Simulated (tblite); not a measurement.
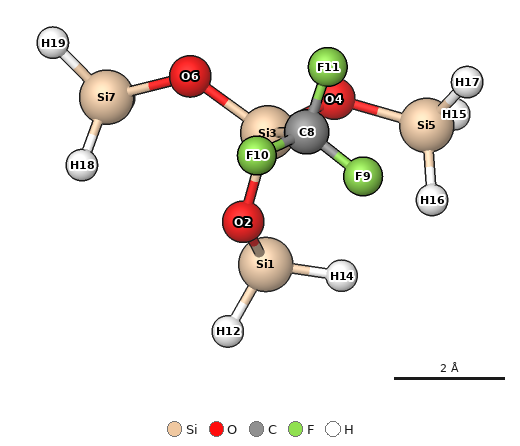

*The structure as given in the input (ball-and-stick view, seen at a tilt; atoms are numbered from 1 in the order of the input).*

## Geometry relaxation of CH9F3O3Si4 (part 1 of 2)

The run: geometry relaxation of CH9F3O3Si4. Method and program: GFN2-xTB geometry optimisation, gas phase (tblite 0.8.0).

## Log
```
step      E/eV     max force
  0   -1096.78219    5.597
  1   -1097.89922    2.783
  2   -1098.45492    1.063
  3   -1098.53634    0.796
  4   -1098.68486    0.992
  5   -1098.76771    0.659
  6   -1098.83426    0.504
  7   -1098.89949    0.602
  8   -1098.94782    0.445
  9   -1098.97704    0.303
 10   -1099.00175    0.329
 11   -1099.02290    0.331
 12   -1099.04434    0.346
 13   -1099.06416    0.318
 14   -1099.08166    0.368
 15   -1099.09424    0.258
 16   -1099.10139    0.174
 17   -1099.10595    0.168
 18   -1099.11068    0.216
 19   -1099.11672    0.246
 20   -1099.12301    0.198
 21   -1099.12817    0.134
 22   -1099.13208    0.139
 23   -1099.13571    0.160
 24   -1099.13974    0.166
 25   -1099.14458    0.170
 26   -1099.15129    0.291
 27   -1099.16085    0.385
 28   -1099.17203    0.365
 29   -1099.18101    0.209
 30   -1099.18567    0.115
 31   -1099.18808    0.156
 32   -1099.19167    0.236
 33   -1099.19706    0.264
 34   -1099.20247    0.186
 35   -1099.20563    0.101
 36   -1099.20762    0.089
 37   -1099.21011    0.142
 38   -1099.21405    0.190
 39   -1099.21900    0.168
 40   -1099.22268    0.116
 41   -1099.22441    0.083
 42   -1099.22530    0.070
 43   -1099.22615    0.067
 44   -1099.22708    0.082
 45   -1099.22811    0.065
 46   -1099.22933    0.104
 47   -1099.23065    0.117
 48   -1099.23184    0.091
 49   -1099.23291    0.061
 50   -1099.23369    0.056
 51   -1099.23447    0.065
 52   -1099.23551    0.088
 53   -1099.23692    0.108
 54   -1099.23847    0.123
 55   -1099.23964    0.068
 56   -1099.24032    0.060
 57   -1099.24083    0.055
 58   -1099.24147    0.065
 59   -1099.24229    0.067
 60   -1099.24324    0.093
 61   -1099.24414    0.081
 62   -1099.24482    0.049
 63   -1099.24526    0.054
 64   -1099.24555    0.042
 65   -1099.24575    0.038
 66   -1099.24593    0.034
 67   -1099.24615    0.035
 68   -1099.24636    0.037
 69   -1099.24655    0.027
 70   -1099.24671    0.024
 71   -1099.24688    0.026
 72   -1099.24707    0.030
 73   -1099.24727    0.031
 74   -1099.24745    0.027
 75   -1099.24759    0.021
 76   -1099.24772    0.021
 77   -1099.24786    0.025
 78   -1099.24801    0.034
 79   -1099.24817    0.043
 80   -1099.24834    0.040
 81   -1099.24854    0.034
 82   -1099.24876    0.038
 83   -1099.24890    0.035
 84   -1099.24906    0.035
 85   -1099.24917    0.028
 86   -1099.24940    0.034
 87   -1099.24958    0.044
 88   -1099.24995    0.051
 89   -1099.25029    0.042
 90   -1099.25067    0.042
 91   -1099.25099    0.036
 92   -1099.25132    0.045
 93   -1099.25161    0.045
 94   -1099.25175    0.069
 95   -1099.25208    0.036
 96   -1099.25236    0.031
 97   -1099.25287    0.046
 98   -1099.25320    0.053
 99   -1099.25353    0.042
100   -1099.25378    0.037
101   -1099.25408    0.041
102   -1099.25450    0.049
103   -1099.25506    0.096
104   -1099.25533    0.069
105   -1099.25623    0.070
106   -1099.25685    0.045
107   -1099.25761    0.043
108   -1099.25806    0.046
109   -1099.25856    0.054
110   -1099.25889    0.040
111   -1099.25926    0.036
112   -1099.25958    0.034
113   -1099.25985    0.043
114   -1099.25998    0.030
115   -1099.26008    0.024
116   -1099.26018    0.021
117   -1099.26034    0.022
118   -1099.26048    0.035
119   -1099.26068    0.048
120   -1099.26094    0.052
121   -1099.26134    0.046
122   -1099.26186    0.058
123   -1099.26248    0.063
124   -1099.26316    0.071
125   -1099.26402    0.087
126   -1099.26509    0.111
127   -1099.26630    0.108
128   -1099.26724    0.098
129   -1099.26820    0.098
130   -1099.26912    0.058
131   -1099.26990    0.066
132   -1099.27038    0.071
133   -1099.27098    0.072
134   -1099.27190    0.056
135   -1099.27227    0.055
136   -1099.27272    0.042
137   -1099.27297    0.034
138   -1099.27322    0.040
139   -1099.27354    0.040
140   -1099.27403    0.048
141   -1099.27467    0.045
142   -1099.27535    0.049
143   -1099.27595    0.049
144   -1099.27655    0.063
145   -1099.27729    0.087
146   -1099.27822    0.074
147   -1099.27920    0.073
148   -1099.28016    0.071
149   -1099.28102    0.065
150   -1099.28205    0.071
151   -1099.28294    0.092
152   -1099.28378    0.079
153   -1099.28451    0.073
154   -1099.28528    0.073
155   -1099.28600    0.086
156   -1099.28657    0.067
157   -1099.28709    0.053
158   -1099.28751    0.059
159   -1099.28800    0.057
160   -1099.28853    0.051
161   -1099.28903    0.058
162   -1099.28961    0.068
163   -1099.29017    0.086
164   -1099.29077    0.089
165   -1099.29137    0.074
166   -1099.29210    0.064
167   -1099.29248    0.071
168   -1099.29296    0.058
169   -1099.29327    0.060
170   -1099.29353    0.041
171   -1099.29375    0.044
172   -1099.29396    0.036
173   -1099.29418    0.077
174   -1099.29436    0.058
175   -1099.29453    0.039
176   -1099.29465    0.028
177   -1099.29475    0.024
178   -1099.29490    0.029
179   -1099.29506    0.039
180   -1099.29520    0.033
181   -1099.29531    0.022
182   -1099.29540    0.024
183   -1099.29550    0.034
184   -1099.29561    0.038
185   -1099.29572    0.031
186   -1099.29584    0.020
187   -1099.29596    0.022
188   -1099.29608    0.028
189   -1099.29621    0.029
190   -1099.29632    0.027
191   -1099.29645    0.027
192   -1099.29662    0.035
193   -1099.29683    0.048
194   -1099.29708    0.057
195   -1099.29735    0.053
196   -1099.29758    0.039
197   -1099.29779    0.035
198   -1099.29801    0.033
199   -1099.29824    0.039
200   -1099.29849    0.035
201   -1099.29849    0.035
202   -1099.30061    0.042
203   -1099.30118    0.053
204   -1099.30168    0.056
205   -1099.30205    0.040
206   -1099.30209    0.055
207   -1099.30205    0.062
208   -1099.30189    0.087
209   -1099.30233    0.033
210   -1099.30227    0.041
211   -1099.30233    0.041
212   -1099.30236    0.032
213   -1099.30253    0.006
```

## Trajectory as extended XYZ (Å, eV, eV/Å), 11 of the 28 frames kept, from step=0 to step=213
```
20
Properties=species:S:1:pos:R:3:forces:R:3 step=0 energy=-1096.78219
Si    0.8201   -2.6932   -0.5273    0.3590   2.4410   1.4320
O     0.9303   -1.0260    0.0818   -1.9720  -1.0110   1.4390
Si   -0.0196   -0.3576    1.3897    2.0130  -4.8790   1.8630
O    -1.3472   -1.4860    1.7842    0.6360   1.8070  -2.0320
Si   -2.7929   -1.7239    0.8108    1.8130   0.8250   1.5830
O     0.9974   -0.1326    2.8000    0.1410  -1.5150  -2.4180
Si    2.5837   -0.9242    3.0558   -2.6030   0.8740   0.1500
C    -0.7342    1.2696    0.9094    1.0950  -1.9250  -0.0320
F    -1.4538    1.1331   -0.1818   -1.1180   0.4600  -1.4080
F     0.2503    2.0884    0.6534    0.8730   1.8780  -0.4580
F    -1.4821    1.7410    1.8485   -1.4390   1.4810   1.3200
H     1.8683   -2.9074   -1.4456    0.9600   0.2640  -0.7120
H     0.9848   -3.5857    0.5668    0.1030  -0.4240   0.8060
H    -0.4271   -2.8972   -1.1365   -1.2180  -0.0340  -0.6080
H    -3.3066   -3.0182    1.0555   -0.0630  -0.9910   0.4300
H    -2.4590   -1.5779   -0.5556    0.3130   0.1280  -1.0240
H    -3.7633   -0.7299    1.1690   -0.2730   0.4700   0.2880
H     3.3980   -0.6367    1.9616    0.8040   0.4120  -1.3300
H     3.1946   -0.4429    4.2509   -0.0690   0.5730   0.6950
H     2.3999   -2.3281    3.1991   -0.3530  -0.8320   0.0160
20
Properties=species:S:1:pos:R:3:forces:R:3 step=24 energy=-1099.13974
Si    0.8465   -2.7010   -0.5377    0.0270   0.0460   0.0050
O     0.6858   -1.1826    0.0597   -0.0580   0.0240   0.0140
Si   -0.0226   -0.5445    1.3521   -0.0680  -0.0110  -0.0570
O    -1.3721   -1.3325    1.7088    0.0520   0.0720  -0.0310
Si   -2.7708   -1.6542    0.9016    0.0310   0.0160   0.0060
O     0.9675   -0.4841    2.6018   -0.0410  -0.0030  -0.0520
Si    2.4780   -0.9843    3.0161   -0.0820   0.0500  -0.0330
C    -0.6102    1.2301    0.8897    0.0030   0.0870  -0.0190
F    -1.3894    1.2283   -0.2148   -0.0150  -0.0850  -0.0720
F     0.3376    2.1505    0.6492    0.1640  -0.0230   0.0100
F    -1.3867    1.7652    1.8529   -0.0120  -0.0200   0.1010
H     2.0342   -2.5447   -1.3685   -0.0260   0.0010  -0.0170
H     1.0263   -3.6346    0.5698    0.0830  -0.0450   0.0600
H    -0.3959   -3.0324   -1.2305    0.0180   0.0170  -0.1010
H    -3.0014   -3.0305    1.3231   -0.0730  -0.0120   0.0270
H    -2.5472   -1.5350   -0.5388   -0.0290  -0.0440  -0.0040
H    -3.7200   -0.6395    1.3408   -0.0460  -0.0410   0.0750
H     3.3724   -0.6802    1.9053    0.0810   0.0770   0.0010
H     2.6826   -0.1955    4.2250    0.0240  -0.0540  -0.0160
H     2.4269   -2.4337    3.1839   -0.0320  -0.0540   0.1030
20
Properties=species:S:1:pos:R:3:forces:R:3 step=40 energy=-1099.22268
Si    0.9865   -2.6873   -0.6917   -0.0480  -0.0300   0.0570
O     0.4579   -1.2428   -0.1327    0.0170   0.0240  -0.0090
Si   -0.1109   -0.5781    1.2075    0.0160   0.0710   0.0190
O    -1.5028   -1.2136    1.6685   -0.0530  -0.0260  -0.0650
Si   -2.9607   -1.7034    1.0919   -0.0080  -0.0100  -0.0160
O     0.9213   -0.6383    2.4197   -0.0210   0.0370   0.0280
Si    2.3855   -0.9884    3.0579    0.0030  -0.0740  -0.0570
C    -0.4476    1.2771    0.8172   -0.0460  -0.0450   0.0280
F    -1.2064    1.4549   -0.2871    0.1010   0.0200   0.0150
F     0.6515    2.0390    0.6454   -0.0940  -0.0590  -0.0370
F    -1.1433    1.8633    1.8150    0.0460   0.0410  -0.0120
H     2.1950   -2.3206   -1.4198    0.0140  -0.0100  -0.0370
H     1.2579   -3.5577    0.4549    0.0150  -0.0080  -0.0500
H    -0.1036   -3.2136   -1.5151    0.0440   0.0340   0.0130
H    -3.0799   -3.0691    1.5969    0.0160  -0.0120   0.0250
H    -2.9264   -1.6689   -0.3712   -0.0320   0.0040   0.0410
H    -3.9265   -0.7709    1.6651    0.0300  -0.0040  -0.0090
H     3.4122   -0.6389    2.0762   -0.0200  -0.0240   0.0110
H     2.4130   -0.1523    4.2478    0.0080   0.0320   0.0700
H     2.3688   -2.4258    3.3432    0.0130   0.0390  -0.0150
20
Properties=species:S:1:pos:R:3:forces:R:3 step=64 energy=-1099.24555
Si    1.0824   -2.6380   -0.7564    0.0140  -0.0050   0.0050
O     0.5155   -1.2419   -0.1230    0.0080   0.0140   0.0060
Si   -0.1343   -0.5723    1.1766   -0.0080   0.0250   0.0050
O    -1.5656   -1.1789    1.5336   -0.0050   0.0080   0.0180
Si   -3.0552   -1.7660    1.1960   -0.0260  -0.0110   0.0090
O     0.8125   -0.6511    2.4595    0.0090  -0.0110  -0.0120
Si    2.2812   -0.9990    3.0932   -0.0100  -0.0020   0.0140
C    -0.3495    1.2945    0.7604   -0.0180  -0.0230   0.0010
F    -1.0890    1.5190   -0.3459    0.0150  -0.0030  -0.0040
F     0.8170    1.9404    0.5570   -0.0210  -0.0070  -0.0100
F    -0.9707    1.9752    1.7457    0.0120   0.0000  -0.0050
H     2.2639   -2.1998   -1.4915    0.0010   0.0000  -0.0150
H     1.4100   -3.5662    0.3267   -0.0020   0.0090   0.0050
H     0.0004   -3.1516   -1.5919   -0.0100  -0.0100  -0.0210
H    -3.0618   -3.1091    1.7769    0.0280   0.0300   0.0060
H    -3.2294   -1.8039   -0.2540    0.0140   0.0020  -0.0230
H    -3.9694   -0.8337    1.8470    0.0000  -0.0090   0.0120
H     3.3121   -0.6491    2.1174   -0.0090  -0.0080   0.0100
H     2.2972   -0.1676    4.2909    0.0100  -0.0060   0.0090
H     2.2740   -2.4362    3.3715   -0.0030   0.0050  -0.0080
20
Properties=species:S:1:pos:R:3:forces:R:3 step=88 energy=-1099.24995
Si    1.1336   -2.6003   -0.8197    0.0360   0.0080   0.0100
O     0.4560   -1.2726   -0.1485   -0.0010  -0.0070  -0.0040
Si   -0.1643   -0.5614    1.1429   -0.0160  -0.0070   0.0030
O    -1.6400   -1.0528    1.4937   -0.0150  -0.0010  -0.0220
Si   -3.0895   -1.7848    1.2912    0.0510  -0.0020   0.0000
O     0.7630   -0.6946    2.4360    0.0030   0.0070  -0.0070
Si    2.2017   -1.0342    3.1366   -0.0090   0.0000  -0.0080
C    -0.2810    1.3063    0.6982   -0.0090   0.0050  -0.0120
F    -1.0186    1.5455   -0.4051   -0.0260   0.0010  -0.0230
F     0.9160    1.8822    0.4599    0.0040  -0.0050   0.0270
F    -0.8495    2.0442    1.6735    0.0250   0.0030  -0.0060
H     2.2914   -2.0746   -1.5403   -0.0270  -0.0010   0.0190
H     1.5167   -3.5233    0.2508   -0.0120   0.0070  -0.0150
H     0.1025   -3.1613   -1.6898   -0.0110   0.0010   0.0100
H    -2.9374   -3.1027    1.9057   -0.0060  -0.0140   0.0060
H    -3.3642   -1.8829   -0.1408    0.0160   0.0040  -0.0090
H    -4.0197   -0.9080    1.9920   -0.0080   0.0060   0.0190
H     3.2671   -0.6778    2.2017    0.0060  -0.0030   0.0120
H     2.1665   -0.2107    4.3395    0.0110   0.0000   0.0080
H     2.1911   -2.4716    3.4121   -0.0120  -0.0030  -0.0090
```
